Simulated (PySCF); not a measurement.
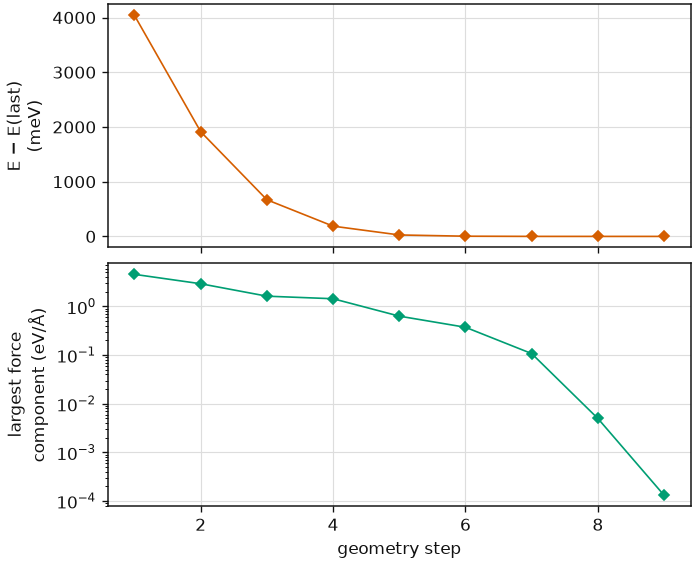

History of a geometry optimisation. The start has point group C2v, which is kept, and the end D3h. A held symmetry can leave a saddle point.

System: CBr3 molecule, multiplicity 2.
Method: UKS-based PBE0, C def2-SVP, Br def2-SVP; non-relativistic Hamiltonian; density fitting (PySCF 2.14.0).

> How did it end, and what did it gain?

The optimisation met its thresholds at geometry 9, counting the start as the first. The energy fell by about 4000 meV from the first step to the last. The largest force component goes from about 4.6 eV/Å at the start to 1.3 × 10⁻⁴ eV/Å at the end.

> By which step was nine tenths of the energy gained?

By step 4 of 9.

Timing: the PySCF run behind this (4 atoms in its input) took 1.7 min (wall time) on 2 threads of Arm Neoverse N1. The host was shared, so the time is rough.
